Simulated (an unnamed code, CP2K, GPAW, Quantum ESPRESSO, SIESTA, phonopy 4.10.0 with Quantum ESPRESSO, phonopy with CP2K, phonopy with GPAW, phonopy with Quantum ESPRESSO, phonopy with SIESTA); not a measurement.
# AgSnI3 (Pm-3m): modes at Γ in several programs

Wanted: relaxed cell and Γ modes of AgSnI3 (Pm-3m), from more than one program.

Calculated with Quantum ESPRESSO 7.5; DFT LDA, scalar-relativistic, plane waves, JTH PAW pseudopotentials (first level).

The structure was built from a prototype and need not be the compound's stable phase.

## Step 1: The structure

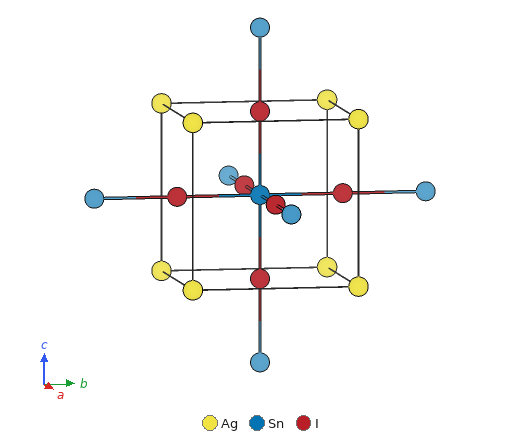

The starting structure, seen slightly off an axis (silver yellow, tin blue, iodine red). Some periodic images of atoms are drawn too.

## Step 2: A probe with smearing

A cheap run with smearing and empty bands tells whether the crystal has a gap, which sets the smearing width and the k meshes later on.

This step: DFT LDA, scalar-relativistic, plane waves, PAW; PAW set soft_1 (unnamed code).

Input file input.yaml:

```yaml
crystal:
  lattice:
    - [6.468, 0.0, 0.0]
    - [0.0, 6.468, 0.0]
    - [0.0, 0.0, 6.468]
  atoms:
    - { symbol: Ag, position: [0.0, 0.0, 0.0] }
    - { symbol: Sn, position: [0.5, 0.5, 0.5] }
    - { symbol: I, position: [0.5, 0.5, 0.0] }
    - { symbol: I, position: [0.5, 0.0, 0.5] }
    - { symbol: I, position: [0.0, 0.5, 0.5] }
kpoints:
  mp_grid: { grid: [4, 4, 4] }
hamiltonian:
  xc: lda
  pseudopotentials: { kind: paw, paw: { folder: soft_1 }, xc_functional: pbe }
scf:
  occupations: { method: gaussian, width: 0.1 }
output:
  forces: true
  stress: true
  eigenvalues: true
```

Run with:

```bash
$ dft run input.yaml --threads 4 --pin off --max-ram 9216MiB --backend cpu --events-out ev --progress --plain --runs-dir out
```

Numbers of over 12 decimals in the logs are rounded to 6 here.

Output:

```text
Engine: dft, aarch64-unknown-linux-gnu
Pseudopotentials: kind: paw
Pseudopotential: Ag, paw, valence charge 19, recommended cutoff 420 eV (normal), soft_1/Ag.paw
Pseudopotential: Sn, paw, valence charge 14, recommended cutoff 420 eV (normal), soft_1/Sn.paw
Pseudopotential: I, paw, valence charge 17, recommended cutoff 420 eV (normal), soft_1/I.paw
Functional definition: SPW92
  exchange = slater_x
  correlation = pw_c
Crystal: 5 atoms, lattice volume = 270.589 Å³
Basis set: ecut = 420 eV, 5257 PW (Γ)
Bands: 51, of which v1, the nominal top of the filled ones, is band 42 counted from 1 (41 counted from 0)
Symmetry: 48 space group operations
Space group: Pm-3m (ITA 221), of the structure as read, at distance tolerance 6.5e-5 Å
k-points: 10 of 64
Non-local potential: Ag, projectors of the file, l = 0: 3, l = 1: 2, l = 2: 2, l = 3: 1
Non-local potential: Sn, projectors of the file, l = 0: 2, l = 1: 2, l = 2: 2, l = 3: 1
[...]
--- Forces (eV/Å), atoms counted from 1 ---
  atom   1  Ag    -0.00000000     0.00000000    -0.00000000
  atom   2  Sn     0.00000000     0.00000000     0.00000000
  atom   3  I      0.00000000    -0.00000000     0.00000000
  atom   4  I      0.00000000    -0.00000000     0.00000000
  atom   5  I      0.00000000    -0.00000000     0.00000000
  max |Σ_I F_I| component: 1.21e-28 eV/Å
--- Stress (GPa, compression-positive) ---
       -3.309149       0.000000       0.000000
        0.000000      -3.309149       0.000000
        0.000000       0.000000      -3.309149
  P = ⅓ Tr σ = -3.3091 GPa (-33.091 kbar)
--- Band table (eV; the first three rows and the last of 10) ---
  k-point 0: bands = [... 38 lower, 1.3394, 1.3540, 1.3540, 1.3540, 2.0487, 7.0831, 7.0831, 7.0831, ... 2 higher]
  k-point 1: bands = [... 38 lower, 1.2221, 1.3029, 1.3653, 1.3653, 2.4666, 5.6077, 6.3912, 6.8693, ... 2 higher]
  k-point 2: bands = [... 38 lower, 1.2677, 1.3835, 1.3835, 1.6041, 2.6499, 4.2409, 5.7477, 6.8772, ... 2 higher]
  k-point 9: bands = [... 38 lower, 1.8016, 1.8016, 1.8016, 2.1917, 2.7243, 3.4888, 3.4888, 3.4888, ... 2 higher]
[key lines of the parts left out:]
SCF converged after 10 iterations
Free energy (F): -35403.357896 eV
Fermi energy:    2.315382 eV
```

It took 2.4 s on 4 threads of Arm Neoverse V1, shared host; peak memory 0.63 GiB; 8.7 s of CPU time.

Worked out from the results:

| Quantity | Value |
| --- | --- |
| pressure | -3.309 GPa |
| volume per atom | 54.12 Å³ |
| gap on the k-mesh | 0 eV |

No gap opens on this mesh, so smearing is kept; the start stands at -3.3 GPa.

## Step 3: The level's own cell, Quantum ESPRESSO LDA

A level has its own equilibrium cell, which is sought here; levels that aren't relaxed below take the first one's cell. Plane waves with JTH PAW potentials: the basis doesn't move with the atoms and converges with the cutoff.

This step: DFT LDA, scalar-relativistic, plane waves, JTH PAW pseudopotentials (Quantum ESPRESSO 7.5).

Input file relax.py:

```python
import os
import numpy as np
from ase.io import read, write
from ase.calculators.espresso import Espresso, EspressoProfile
from ase.constraints import FixSymmetry
from ase.optimize import BFGS
from ase.filters import FrechetCellFilter

def calculator(label):
    return Espresso(profile=EspressoProfile(command='mpirun -n 4 pw.x -nk 4', pseudo_dir=os.path.abspath('pseudo')), directory=label,
                    pseudopotentials={'Ag': 'Ag.upf', 'Sn': 'Sn.upf', 'I': 'I.upf'}, kpts=(6, 6, 6),
                    input_data=dict(ecutwfc=54.0, ecutrho=270.0, occupations='smearing', smearing='fd', degauss=0.00735, conv_thr=1e-10,
                                    mixing_beta=0.7, electron_maxstep=200, tprnfor=True, tstress=True))

atoms = read('POSCAR')
atoms.set_constraint(FixSymmetry(atoms, symprec=1e-3))
atoms.calc = calculator('relax')
opt = BFGS(FrechetCellFilter(atoms), trajectory='relax.traj')
if not opt.run(fmax=0.002, steps=80):
    raise RuntimeError('relaxation not converged')
print('cell', atoms.cell.cellpar().round(4), 'volume per atom', round(atoms.get_volume() / len(atoms), 4))
```

Input file POSCAR:

```
Ag Sn I 
 1.0000000000000000
     6.4680000000000000    0.0000000000000000    0.0000000000000000
     0.0000000000000000    6.4680000000000000    0.0000000000000000
     0.0000000000000000    0.0000000000000000    6.4680000000000000
 Ag  Sn  I  
   1   1   3
Direct
  0.0000000000000000  0.0000000000000000  0.0000000000000000
  0.5000000000000000  0.5000000000000000  0.5000000000000000
  0.5000000000000000  0.5000000000000000  0.0000000000000000
  0.5000000000000000  0.0000000000000000  0.5000000000000000
  0.0000000000000000  0.5000000000000000  0.5000000000000000
```

Run with:

```bash
$ python relax.py
```

Output:

```text
[clock times left out]
Step          Energy          fmax
BFGS:    0   -25558.020601        1.166093
BFGS:    1   -25558.077427        1.144116
BFGS:    2   -25558.659237        0.809366
BFGS:    3   -25558.994798        0.315155
BFGS:    4   -25559.031345        0.102056
BFGS:    5   -25559.037409        0.008254
BFGS:    6   -25559.037334        0.000182
cell [ 5.8346  5.8346  5.8346 90.     90.     90.    ] volume per atom 39.7243
```

The steps of the relaxation:

```csv
step,energy less that of the first step (eV),volume (Å³)
1,0.0000,270.59
2,-0.0568,267.90
3,-0.6386,237.60
4,-0.9742,210.74
5,-1.0107,195.21
6,-1.0168,198.90
7,-1.0167,198.62
```

| conventional cell, symmetrised | before | after | change |
| --- | --- | --- | --- |
| a (Å) | 6.468 | 5.835 | -9.8 % |
| b (Å) | 6.468 | 5.835 | -9.8 % |
| c (Å) | 6.468 | 5.835 | -9.8 % |
| volume (Å³/atom) | 54.12 | 39.72 | -26.6 % |

The relaxed structure:

```
Ag Sn I
1.0
     5.83457    0.00000    0.00000
     0.00000    5.83457    0.00000
     0.00000    0.00000    5.83457
Ag Sn I
1 1 3
Direct
  0.00000 0.00000 0.00000
  0.50000 0.50000 0.50000
  0.50000 0.50000 0.00000
  0.50000 0.00000 0.50000
  0.00000 0.50000 0.50000
```

Worked out from the results:

| Item | Value |
| --- | --- |
| volume per atom | 39.72 Å³ |

The cutoff is raised for this step, since the stress converges more slowly than the forces and a low one would shrink the cell.

## Step 4: Displaced cells, Quantum ESPRESSO LDA (own cell)

At the zone centre all cells move alike, so single atoms of the unit cell are moved, by 0.01 Å along the few directions that symmetry leaves unlike.

Input file forces.py:

```python
import os
import numpy as np
from ase.io import read, write
from ase.calculators.espresso import Espresso, EspressoProfile
from glob import glob

def calculator(label):
    return Espresso(profile=EspressoProfile(command='mpirun -n 4 pw.x -nk 4', pseudo_dir=os.path.abspath('pseudo')), directory=label,
                    pseudopotentials={'Ag': 'Ag.upf', 'Sn': 'Sn.upf', 'I': 'I.upf'}, kpts=(6, 6, 6),
                    input_data=dict(ecutwfc=40.0, ecutrho=200.0, occupations='smearing', smearing='fd', degauss=0.00735, conv_thr=1e-10,
                                    mixing_beta=0.7, electron_maxstep=200, tprnfor=True, tstress=False))

forces = []
for name in sorted(glob('POSCAR-*')):
    atoms = read(name, format='vasp')
    atoms.calc = calculator(name.replace('POSCAR', 'disp'))
    forces.append(atoms.get_forces())
    print(name, 'energy', round(atoms.get_potential_energy(), 6), 'eV  largest force', round(float(abs(forces[-1]).max()), 5), 'eV/A', flush=True)
np.save('forces.npy', np.array(forces))
```

Input file POSCAR:

```
Ag Sn I 
 1.0000000000000000
     5.8345682000000005    0.0000000000000000    0.0000000000000000
     0.0000000000000000    5.8345682000000005    0.0000000000000000
     0.0000000000000000    0.0000000000000000    5.8345682000000005
 Ag  Sn  I  
   1   1   3
Direct
  0.0000000000000000  0.0000000000000000  0.0000000000000000
  0.5000000000000000  0.5000000000000000  0.5000000000000000
  0.5000000000000000  0.5000000000000000  0.0000000000000000
  0.5000000000000000  0.0000000000000000  0.5000000000000000
  0.0000000000000000  0.5000000000000000  0.5000000000000000
```

Input file displace.py:

```python
import phonopy
from phonopy.interface.calculator import read_crystal_structure, write_supercells_with_displacements

cell, info = read_crystal_structure('POSCAR', interface_mode='vasp')
ph = phonopy.Phonopy(cell, supercell_matrix=[1, 1, 1], primitive_matrix='P')
ph.generate_displacements(distance=0.01)
write_supercells_with_displacements('vasp', ph.supercell, ph.supercells_with_displacements)
ph.save('phonopy_disp.yaml')
print(len(ph.supercells_with_displacements), 'displaced supercells of', len(ph.supercell), 'atoms')
```

Run with:

```bash
$ python displace.py
$ python forces.py
```

Output:

```text
POSCAR-001 energy -25559.013348 eV  largest force 0.0108 eV/A
POSCAR-002 energy -25559.013184 eV  largest force 0.03174 eV/A
POSCAR-003 energy -25559.013179 eV  largest force 0.03428 eV/A
```

Hardware: 4 MPI ranks.

The largest force components lie between 0.011 and 0.034 eV/Å. The forces are taken at 40 Ry, well under the cutoff of the relaxation, so they carry a larger basis error.

## Step 5: Force constants by phonopy, Quantum ESPRESSO LDA (own cell)

Forces over shifts give the constants, symmetry fills in the rest, and the drift of the forces is removed so that the acoustic modes vanish at Γ.

Input file phonons.py:

```python
import numpy as np
import phonopy

ph = phonopy.load('phonopy_disp.yaml', produce_fc=False, is_nac=False)
f = np.load('forces.npy')
ph.forces = f - f.mean(axis=1, keepdims=True)
ph.produce_force_constants()
ph.symmetrize_force_constants()
ph.run_qpoints([[0, 0, 0]])
print('THz', np.round(ph.qpoints.frequencies[0], 3))
ph.set_irreps([0, 0, 0], degeneracy_tolerance=0.05)
ph.show_irreps()
```

Run with:

```bash
$ python phonons.py
```

Output:

```text
THz [-1.829 -1.829 -1.829 -0.799 -0.799 -0.799 -0.     0.     0.     0.564
  0.564  0.564  3.775  3.775  3.775]

-------------------------------
  Irreducible representations
-------------------------------
q-point: [0. 0. 0.]
Point group: m-3m
Point group at q-point: m-3m

Original rotation matrices:

     1         2         3         4         5         6
 --------  --------  --------  --------  --------  --------
  1  0  0  -1  0  0   0 -1  0   0  1  0  -1  0  0   1  0  0
  0  1  0   0 -1  0   1  0  0  -1  0  0   0 -1  0   0  1  0
  0  0  1   0  0 -1   0  0  1   0  0 -1   0  0  1   0  0 -1

     7         8         9        10        11        12
 --------  --------  --------  --------  --------  --------
  0  1  0   0 -1  0   1  0  0  -1  0  0   0 -1  0   0  1  0
 -1  0  0   1  0  0   0 -1  0   0  1  0  -1  0  0   1  0  0
  0  0  1   0  0 -1   0  0 -1   0  0  1   0  0 -1   0  0  1

    13        14        15        16        17        18
 --------  --------  --------  --------  --------  --------
 -1  0  0   1  0  0   0  1  0   0 -1  0   0  0  1   0  0 -1
  0  1  0   0 -1  0   1  0  0  -1  0  0   1  0  0  -1  0  0
  0  0 -1   0  0  1   0  0 -1   0  0  1   0  1  0   0 -1  0

    19        20        21        22        23        24
 --------  --------  --------  --------  --------  --------
  0  0  1   0  0 -1   0  0  1   0  0 -1   0  0  1   0  0 -1
  0 -1  0   0  1  0  -1  0  0   1  0  0   0  1  0   0 -1  0
  1  0  0  -1  0  0   0 -1  0   0  1  0  -1  0  0   1  0  0

    25        26        27        28        29        30
 --------  --------  --------  --------  --------  --------
  0  0 -1   0  0  1   0  0 -1   0  0  1   0  0 -1   0  0  1
  1  0  0  -1  0  0   0 -1  0   0  1  0  -1  0  0   1  0  0
  0 -1  0   0  1  0  -1  0  0   1  0  0   0  1  0   0 -1  0

    31        32        33        34        35        36
 --------  --------  --------  --------  --------  --------
  0  0 -1   0  0  1   0  1  0   0 -1  0   1  0  0  -1  0  0
[...]
37        38        39        40        41        42
 --------  --------  --------  --------  --------  --------
[...]
43        44        45        46        47        48
 --------  --------  --------  --------  --------  --------
[...]
Transformation matrix:

 1.000  0.000  0.000
 0.000  1.000  0.000
 0.000  0.000  1.000

Rotation matrices after transformation matrix:

     E         i        C4        S4       C4^2       sgh
 --------  --------  --------  --------  --------  --------
[...]
C4        S4       C4^2       sgh       C2        sgd
 --------  --------  --------  --------  --------  --------
[...]
C4^2       sgh       C2        sgd       C3        S6
 --------  --------  --------  --------  --------  --------
[...]
C2        sgd       C3        S6        C4        S4
 --------  --------  --------  --------  --------  --------
[...]
C3        S6        C2        sgd       C3        S6
 --------  --------  --------  --------  --------  --------
[...]
C4        S4        C3        S6        C4        S4
 --------  --------  --------  --------  --------  --------
[...]
0  1  0   0 -1  0   0  0  1   0  0 -1   0  0  1   0  0 -1
  1  0  0  -1  0  0   1  0  0  -1  0  0   0 -1  0   0  1  0

    C3        S6        C2        sgd       C3        S6
 --------  --------  --------  --------  --------  --------
  0 -1  0   0  1  0  -1  0  0   1  0  0   0 -1  0   0  1  0
  0  0  1   0  0 -1   0  0  1   0  0 -1   0  0 -1   0  0  1
 -1  0  0   1  0  0   0  1  0   0 -1  0   1  0  0  -1  0  0

    C2        sgd       C3        S6        C4        S4
 --------  --------  --------  --------  --------  --------
 -1  0  0   1  0  0   0  1  0   0 -1  0   1  0  0  -1  0  0
  0  0 -1   0  0  1   0  0 -1   0  0  1   0  0 -1   0  0  1
  0 -1  0   0  1  0  -1  0  0   1  0  0   0  1  0   0 -1  0

Character table:

  1 (  -1.829): T1u
    ( 3,   0.0) ( 3, 180.0) ( 1,   0.0) ( 1, 180.0) ( 1, 180.0) ( 1,   0.0)
    ( 1,   0.0) ( 1, 180.0) ( 1, 180.0) ( 1,   0.0) ( 1, 180.0) ( 1,   0.0)
    ( 1, 180.0) ( 1,   0.0) ( 1, 180.0) ( 1,   0.0) ( 0,   0.0) ( 0,   0.0)
    ( 1, 180.0) ( 1,   0.0) ( 0,   0.0) ( 0,   0.0) ( 1,   0.0) ( 1, 180.0)
    ( 0,   0.0) ( 0,   0.0) ( 1, 180.0) ( 1,   0.0) ( 0,   0.0) ( 0,   0.0)
    ( 1,   0.0) ( 1, 180.0) ( 0,   0.0) ( 0,   0.0) ( 1,   0.0) ( 1, 180.0)
    ( 0,   0.0) ( 0,   0.0) ( 1, 180.0) ( 1,   0.0) ( 0,   0.0) ( 0,   0.0)
    ( 1, 180.0) ( 1,   0.0) ( 0,   0.0) ( 0,   0.0) ( 1,   0.0) ( 1, 180.0)

  4 (  -0.799): T2u
    ( 3,   0.0) ( 3, 180.0) ( 1, 180.0) ( 1,   0.0) ( 1, 180.0) ( 1,   0.0)
    ( 1, 180.0) ( 1,   0.0) ( 1, 180.0) ( 1,   0.0) ( 1,   0.0) ( 1, 180.0)
    ( 1, 180.0) ( 1,   0.0) ( 1,   0.0) ( 1, 180.0) ( 0,   0.0) ( 0,   0.0)
    ( 1,   0.0) ( 1, 180.0) ( 0,   0.0) ( 0,   0.0) ( 1, 180.0) ( 1,   0.0)
    ( 0,   0.0) ( 0,   0.0) ( 1,   0.0) ( 1, 180.0) ( 0,   0.0) ( 0,   0.0)
    ( 1, 180.0) ( 1,   0.0) ( 0,   0.0) ( 0,   0.0) ( 1, 180.0) ( 1,   0.0)
    ( 0,   0.0) ( 0,   0.0) ( 1,   0.0) ( 1, 180.0) ( 0,   0.0) ( 0,   0.0)
    ( 1,   0.0) ( 1, 180.0) ( 0,   0.0) ( 0,   0.0) ( 1, 180.0) ( 1,   0.0)

  7 (   0.000): T1u
[...]
10 (   0.564): T1u
[...]
13 (   3.775): T1u
    ( 3,   0.0) ( 3, 180.0) ( 1,   0.0) ( 1, 180.0) ( 1, 180.0) ( 1,   0.0)
    ( 1,   0.0) ( 1, 180.0) ( 1, 180.0) ( 1,   0.0) ( 1, 180.0) ( 1,   0.0)
    ( 1, 180.0) ( 1,   0.0) ( 1, 180.0) ( 1,   0.0) ( 0,   0.0) ( 0,   0.0)
    ( 1, 180.0) ( 1,   0.0) ( 0,   0.0) ( 0,   0.0) ( 1,   0.0) ( 1, 180.0)
    ( 0,   0.0) ( 0,   0.0) ( 1, 180.0) ( 1,   0.0) ( 0,   0.0) ( 0,   0.0)
    ( 1,   0.0) ( 1, 180.0) ( 0,   0.0) ( 0,   0.0) ( 1,   0.0) ( 1, 180.0)
    ( 0,   0.0) ( 0,   0.0) ( 1, 180.0) ( 1,   0.0) ( 0,   0.0) ( 0,   0.0)
    ( 1, 180.0) ( 1,   0.0) ( 0,   0.0) ( 0,   0.0) ( 1,   0.0) ( 1, 180.0)
```

Numbers from this step:

* highest optical zone-centre mode (no LO-TO term): 125.9 cm⁻¹
* lowest optical zone-centre mode: -61.02 cm⁻¹

No LO-TO term; unit eigenvectors of the mass-weighted matrix. Modes at Γ, with each element's share of the kinetic energy (negative means imaginary):

```csv
mode,frequency (cm⁻¹),symmetry,Ag %,Sn %,I %
1,-61.0,T1u,74,0,26
2,-61.0,T1u,74,0,26
3,-61.0,T1u,74,0,26
4,-26.7,T2u,0,0,100
5,-26.7,T2u,0,0,100
6,-26.7,T2u,0,0,100
7,0.0,T1u,18,20,63
8,0.0,T1u,18,20,63
9,0.0,T1u,18,20,63
10,18.8,T1u,8,50,42
11,18.8,T1u,8,50,42
12,18.8,T1u,8,50,42
13,125.9,T1u,0,31,69
14,125.9,T1u,0,31,69
15,125.9,T1u,0,31,69
```

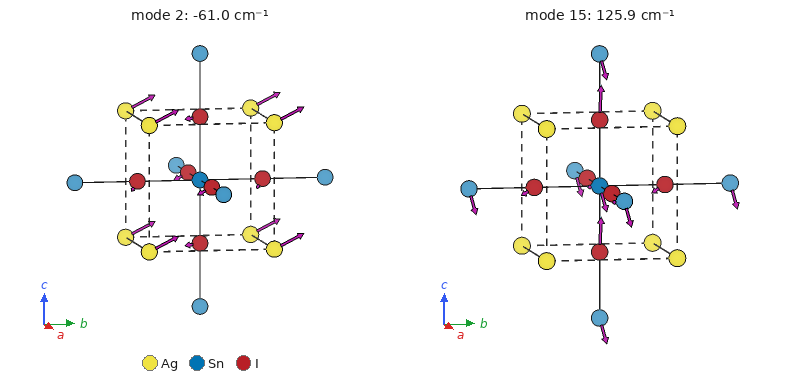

Displacement patterns of modes 2 and 15 at Γ; arrows are exaggerated. Some periodic images of atoms are drawn too.

The lowest optical mode at Γ is imaginary, 61i cm⁻¹.

## Step 6: Forces on displaced atoms, GPAW LDA

Plane waves don't move with the atoms and converge with the cutoff; the PAW setups add fixed atomic parts.

This step: DFT LDA, scalar-relativistic, plane waves, GPAW PAW setups (GPAW 26.7.0).

Input file forces.py:

```python
import os
import numpy as np
from ase.io import read, write
from gpaw import GPAW, PW, FermiDirac
from glob import glob
from ase.parallel import parprint, world

def calculator(label):
    return GPAW(mode=PW(600), xc='LDA', kpts={'size': (6, 6, 6), 'gamma': True}, occupations=FermiDirac(0.1),
                convergence={'forces': 1e-4, 'density': 1e-7}, maxiter=200, txt=label + '.txt')

forces = []
for name in sorted(glob('POSCAR-*')):
    atoms = read(name, format='vasp')
    atoms.calc = calculator(name.replace('POSCAR', 'disp'))
    forces.append(atoms.get_forces())
    parprint(name, 'energy', round(atoms.get_potential_energy(), 6), 'eV  largest force', round(float(abs(forces[-1]).max()), 5), 'eV/A', flush=True)
if world.rank == 0:
    np.save('forces.npy', np.array(forces))
```

POSCAR is that of step 4.

displace.py is that of step 4.

Run with:

```bash
$ python displace.py
$ mpirun -n 4 gpaw python forces.py
```

Output:

```text
POSCAR-001 energy -13.470343 eV  largest force 0.01078 eV/A
POSCAR-002 energy -13.470174 eV  largest force 0.03149 eV/A
POSCAR-003 energy -13.470171 eV  largest force 0.03415 eV/A
```

Worked out from the results:

```
net force left over, by displaced cell : 0, 0, 0 eV/Å
```

The largest force components lie between 0.011 and 0.034 eV/Å.

(Continued in part 2 of 3.)

[Host names and launcher messages were left out of these logs when they were recorded.]

[Logs are printed without paths, hosts, clocks, repeated set-up lines and the standing remarks that a program may print on its own settings, such as how far it seeks lower states.]

[Hosts, paths, dates, database ids (printed as entryN), source tags and the programs' standing remarks are cut or masked in the printed files.]
